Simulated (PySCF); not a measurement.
# C₃HClF₃Se−: excited states

Wanted: excited states for C₃HClF₃Se− (`FC(F)(F)/C=C(/Cl)[Se-]`).

Programs: PySCF 2.14.0, with routines of our own; each step states its level. All values are computed. Atoms count from 0.

### Step 1. The system as given

9 atoms, charge -1, multiplicity 1; geometry from: GFN2-xTB.

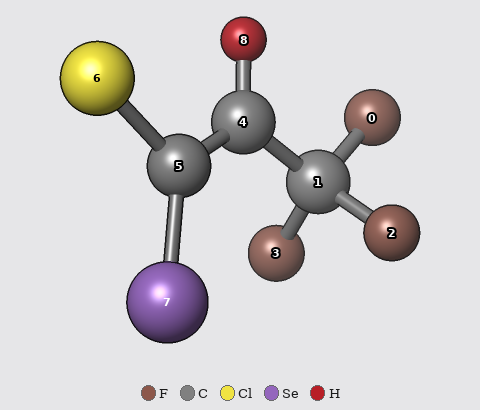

The starting geometry (fluorine brown, carbon grey, chlorine yellow, selenium purple, hydrogen red).

### Step 2. Excited states: TDA PBE0/def2-SVPD

The job: settings as JSON, then the geometry in Å.

```
{"job": {"kind": "states", "xc": "PBE0", "basis": "def2-SVPD", "tda": true, "soc": true, "nstates": 6, "ntriplets": 6, "nquad": 4}, "charge": -1, "multiplicity": 1}
F     -2.052178    -0.977847    -0.221638
C     -1.136301     0.019504    -0.068407
F     -1.525971     0.667149     1.049330
F     -1.390402     0.870613    -1.084209
C      0.228766    -0.537275    -0.036851
C      1.332704     0.221879     0.097715
Cl     2.826948    -0.679343     0.092336
Se     1.446932     2.031325     0.281292
H      0.283063    -1.610012    -0.134748
```

Method: TDA PBE0/def2-SVPD excited states, vertical, gas phase, spin-orbit mean-field couplings.

Run with:

```sh
> OMP_NUM_THREADS=1 python excited_run.py task.json out
```

One launch serves the whole session: the jobs run in the order shown.

Log:

```text
coarse grid: 47560 points
cycle   1  E = -3274.5535134114  dE =  2.824e-01  |g| = 8.561e-01  |ddm| = 5.491e+00
cycle   2  E = -3274.4059012445  dE =  1.476e-01  |g| = 1.264e+00  |ddm| = 2.547e+00
cycle   3  E = -3274.6955376480  dE = -2.896e-01  |g| = 1.808e-01  |ddm| = 1.671e+00
cycle   4  E = -3274.7032438687  dE = -7.706e-03  |g| = 6.123e-02  |ddm| = 4.633e-01
cycle   5  E = -3274.7043238679  dE = -1.080e-03  |g| = 1.742e-02  |ddm| = 1.506e-01
cycle   6  E = -3274.7043992755  dE = -7.541e-05  |g| = 5.873e-03  |ddm| = 3.704e-02
cycle   7  E = -3274.7044057653  dE = -6.490e-06  |g| = 1.888e-03  |ddm| = 1.454e-02
final grid: 98632 points
cycle   8  E = -3274.7044212438  dE =  2.007e-06  |g| = 3.383e-03  |ddm| = 1.461e-02
cycle   9  E = -3274.7044140392  dE =  7.205e-06  |g| = 6.243e-03  |ddm| = 2.329e-02
cycle  10  E = -3274.7044242878  dE = -1.025e-05  |g| = 2.755e-04  |ddm| = 1.478e-02
cycle  11  E = -3274.7044243041  dE = -1.631e-08  |g| = 5.254e-05  |ddm| = 5.014e-04
cycle  12  E = -3274.7044243048  dE = -7.326e-10  |g| = 1.071e-05  |ddm| = 1.251e-04
converged SCF energy = -3274.7044243048

Singlet excitations
state   eV       nm        f     d(h-e)  d(exc)  Lambda  PR(NTO)  |dmu|/D   mu/D   main configurations
  1   3.4047   364.2   0.00000   1.588   3.164   0.497   1.002    3.136    0.990   H->L 0.75, H-1->L 0.24
  2   4.1376   299.7   0.13133   1.378   3.558   0.496   1.750    2.859    2.336   H-1->L 0.50, H->L+1 0.17, H->L 0.17
  3   4.3084   287.8   0.00566   1.359   4.036   0.301   1.004    4.462    5.706   H-1->L+1 0.52, H->L+1 0.17, H-1->L+2 0.15
  4   4.3710   283.7   0.03806   1.943   3.900   0.313   1.090   10.641   12.558   H->L+2 0.61, H-1->L+2 0.20
  5   4.5181   274.4   0.01167   1.547   4.570   0.297   1.004                     H-1->L+2 0.55, H->L+2 0.17, H-1->L+3 0.10
  6   4.6615   266.0   0.12804   2.519   4.776   0.354   1.521                     H->L+1 0.49, H->L+2 0.14, H->L+3 0.11

Triplet excitations (Tamm-Dancoff)
state   eV     d(h-e)  d(exc)  Lambda  PR(NTO)   main configurations
  1   2.8300   0.797   2.924   0.564   1.005   H-1->L 0.71, H->L 0.24
  2   3.2469   1.610   3.124   0.497   1.004   H->L 0.73, H-1->L 0.25
  3   3.9939   0.570   3.624   0.322   1.007   H->L+1 0.41, H->L+2 0.26, H-1->L+1 0.13
  4   4.1529   0.939   3.872   0.301   1.009   H-1->L+1 0.41, H-1->L+2 0.28, H->L+1 0.13
  5   4.3544   1.014   4.242   0.313   1.008   H->L+2 0.39, H->L+1 0.16, H->L+3 0.15
  6   4.4352   1.191   4.351   0.304   1.009   H-1->L+2 0.33, H-1->L+3 0.23, H-1->L+1 0.14
S1 - T1 = 0.5747 eV

Spin-orbit couplings |<S|Hso|T>| (cm-1)
             T1       T2       T3       T4       T5       T6
S0        3.916  353.180  303.759  253.611   61.990   96.762
S1      614.722    7.940   60.860   15.467   10.572    2.931
S2        6.063  593.928    5.270  284.810    6.136  202.018
S3       46.202   11.317  639.225   16.674  121.878   16.218
S4        3.239  113.289   16.321  538.786    8.475  375.257
S5       18.855    7.789  139.374   17.886  647.060    9.109
S6        7.428  161.905   38.746  198.408   26.407  313.413
T1 sublevels (cm-1): 0.000 0.031 30.221   radiative rates (1/s): 28.3 6.86 1.29
```

It took 35 s on 1 thread of Arm Neoverse V1, shared host; peak memory 0.82 GiB.

In short:

| quantity | value |
| --- | --- |
| S1 less T1 | 0.57 eV |

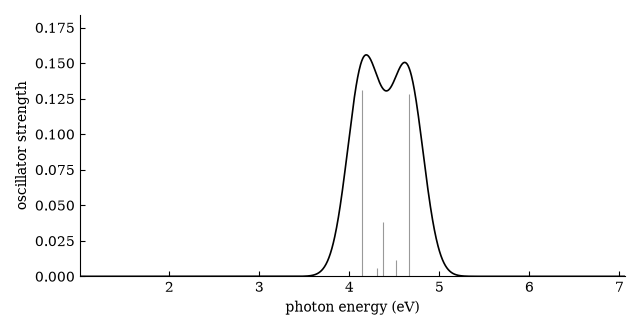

Absorption lines of the singlets. Lines are broadened to a width of 0.40 eV (Gaussian).

### Step 3. Excited states: TDDFT LC-wPBE/def2-SVPD

Settings changed since step 2:

```diff
@@ -1,2 +1,2 @@
-{"job": {"kind": "states", "xc": "PBE0", "basis": "def2-SVPD", "tda": true, "soc": true, "nstates": 6, "ntriplets": 6, "nquad": 4}, "charge": -1, "multiplicity": 1}
+{"job": {"kind": "states", "xc": "LC-wPBE", "basis": "def2-SVPD", "tpa": true, "nstates": 6, "nquad": 5, "ntriplets": 0}, "charge": -1, "multiplicity": 1}
 F     -2.052178    -0.977847    -0.221638
```

With the program's defaults for keys left out, this is: TDDFT LC-wPBE/def2-SVPD excited states, vertical, gas phase, two-photon moments by quadratic response.

Log:

```text
coarse grid: 47560 points
cycle   1  E = -3274.6291857715  dE =  4.825e-01  |g| = 1.023e+00  |ddm| = 4.815e+00
cycle   2  E = -3274.6411270464  dE = -1.194e-02  |g| = 1.110e+00  |ddm| = 2.755e+00
cycle   3  E = -3274.8534410551  dE = -2.123e-01  |g| = 8.615e-02  |ddm| = 1.591e+00
cycle   4  E = -3274.8550324486  dE = -1.591e-03  |g| = 2.747e-02  |ddm| = 2.098e-01
cycle   5  E = -3274.8552844647  dE = -2.520e-04  |g| = 8.643e-03  |ddm| = 1.049e-01
cycle   6  E = -3274.8553134049  dE = -2.894e-05  |g| = 3.440e-03  |ddm| = 2.862e-02
cycle   7  E = -3274.8553184033  dE = -4.998e-06  |g| = 1.233e-03  |ddm| = 1.400e-02
final grid: 98632 points
cycle   8  E = -3274.8549927691  dE = -5.786e-07  |g| = 1.087e-03  |ddm| = 6.052e-03
cycle   9  E = -3274.8549929148  dE = -1.456e-07  |g| = 1.103e-03  |ddm| = 6.531e-03
cycle  10  E = -3274.8549932678  dE = -3.531e-07  |g| = 1.457e-04  |ddm| = 2.514e-03
cycle  11  E = -3274.8549932905  dE = -2.267e-08  |g| = 7.179e-05  |ddm| = 9.935e-04
cycle  12  E = -3274.8549932954  dE = -4.886e-09  |g| = 1.254e-05  |ddm| = 5.624e-04
cycle  13  E = -3274.8549932955  dE = -5.548e-11  |g| = 6.388e-06  |ddm| = 4.940e-05
converged SCF energy = -3274.8549932955

Singlet excitations
state   eV       nm        f     d(h-e)  d(exc)  Lambda  PR(NTO)  |dmu|/D   mu/D   delta(TPA)   sigma/GM   main configurations
  1   3.8152   325.0   0.00000   1.547   3.033   0.313   1.004    4.165    1.698       10.25      0.055   H-1->L+1 0.90, H-1->L+6 0.09
  2   4.2851   289.3   0.22419   1.001   3.091   0.570   1.179    2.231    0.334      126.36      0.850   H->L+1 0.93
  3   4.8398   256.2   0.02850   1.805   3.641   0.252   1.016    9.398   11.699      234.92      2.016   H-1->L 0.57, H-1->L+2 0.23
  4   4.8944   253.3   0.01281   1.666   3.815   0.224   1.014    8.137   10.508      181.86      1.596   H->L 0.46, H->L+2 0.26, H->L+9 0.09
  5   5.2842   234.6   0.01397   1.311   3.762   0.254   1.033    4.693    5.909      201.51      2.061   H->L+4 0.47, H->L 0.16, H->L+3 0.13
  6   5.5011   225.4   0.14643   1.276   3.474   0.339   1.051                                            H-1->L+4 0.56, H-1->L+7 0.19
```

Wall time 54 s (1 thread of Arm Neoverse V1, shared host); peak memory 0.88 GiB.

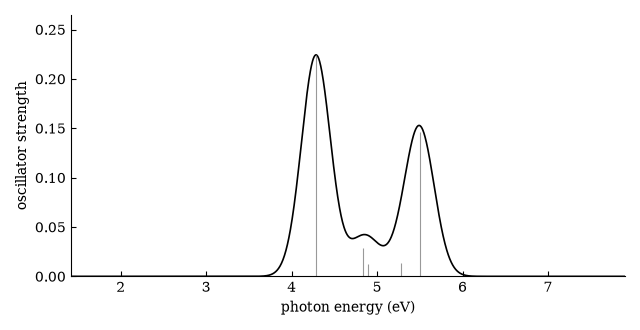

Absorption lines of the singlets. Lines are broadened to a width of 0.40 eV (Gaussian).

### Step 4. Summary of results

| quantity | value |
| --- | --- |
| S1 less T1 (step 2, TDA PBE0/def2-SVPD) | 0.57 eV |

What this shows: Scalar relativity is left out for the heavy atoms. For an anion in the gas phase, states above the energy of detachment are held by the basis alone, so excitations and responses hang on it. In step 2, the number of triplets below S1 is 2, and the largest singlet-triplet spin-orbit coupling is S5–T5, 647.06 cm⁻¹. Steps that list no spin-orbit terms leave them out, which matters at and beside the heavy atoms.
